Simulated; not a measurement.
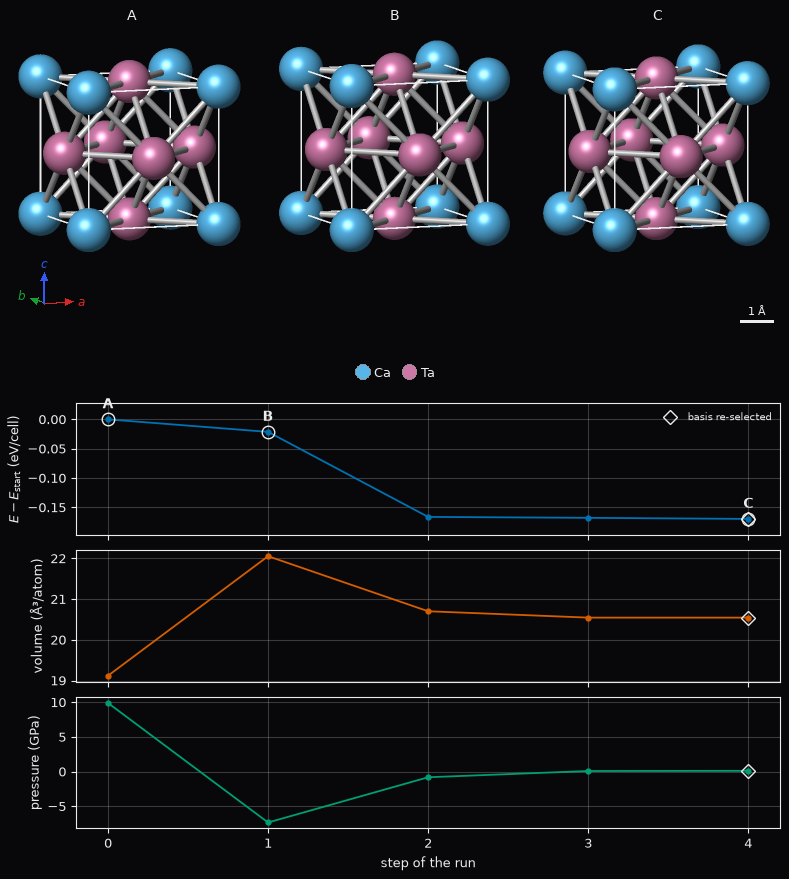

Frames of a relaxation of solid CaTa3 (built on the Cu3Au (L1_2)_221 type) (coarse preliminary run), marked on the history of the run. A ball-and-stick model of the cell of the calculation, seen slightly off an axis.

Case: Cu3Au (L1_2) type (Pm-3m, No. 221).

Method: DFT PBE, scalar-relativistic, plane waves, PAW.

Input
```yaml
crystal:
  lattice:
    - [4.2446593277, 0.0, 0.0]
    - [0.0, 4.2446593277, 0.0]
    - [0.0, 0.0, 4.2446593277]
  atoms:
    - { symbol: Ca, position: [0.0, 0.0, 0.0] }
    - { symbol: Ta, position: [0.0, 0.5, 0.5] }
    - { symbol: Ta, position: [0.5, 0.0, 0.5] }
    - { symbol: Ta, position: [0.5, 0.5, 0.0] }
basis:
  ecutwfc: 420
kpoints:
  mp_grid: { grid: [4, 4, 4] }
hamiltonian:
  xc: pbe
scf:
  occupations: { method: gaussian, width: 0.1 }
  lower_state_search: "off"
output:
  forces: true
  stress: true
  eigenvalues: true
relax:
  adjacent_minimum: "off"
  f_tol: 0.04
  max_steps: 70
  cell: { stress_tol: 0.4 }
```

Launched with:
```bash
dft run input.yaml --threads 1 --pin off --max-ram 2560MiB --backend cpu --events-out ev --progress --plain --runs-dir out
```

> Describe the path.

Over 3 accepted moves (4 points after the start) the energy falls by 0.170 eV per cell of the calculation. All forces vanish by symmetry, so only the cell relaxes. The pressure goes from 9.90 to 0.12 GPa. The SCF was repeated once at an unchanged geometry on a basis and grid sized afresh for the cell, which shifted the energy by 1.9 meV per cell of the calculation at most. The atoms keep their places relative to the cell (all moves are under 0.005 Å). The drawn cell changes as follows: a = b = c 4.245 → 4.348 Å (+2.4 %); the volume changes by +7.5 %. Some distances before and after: Ta2–Ta3 3.001 → 3.074 Å, Ca1–Ta2 3.001 → 3.074 Å. The space group stays Pm-3m (No. 221). Energy changes below include the shifts from bases selected anew. From step 0 to 1: volume +15.3 %, energy −21.4 meV per cell of the calculation. From step 1 to 4: volume −6.8 %, energy −0.148 eV per cell of the calculation.

| step | E − E(0), meV/atom | pressure, GPa | volume, Å³/atom | note |
| --- | --- | --- | --- | --- |
| 0 | 0.00 | 9.90 | 19.119 |  |
| 1 | -5.34 | -7.33 | 22.054 |  |
| 2 | -41.55 | -0.81 | 20.702 |  |
| 3 | -41.94 | 0.09 | 20.545 |  |
| 4 | -42.41 | 0.12 | 20.545 | same geometry, new basis |

Limits of the set-up: the k-point mesh may be coarse for a cell with partly filled bands.

The PBE cell relaxation behind this (4 atoms in its input) took 8.4 s (wall time) on one thread of Arm Neoverse V1, with a peak memory of 0.32 GiB. The host was shared, and the program was a development build.
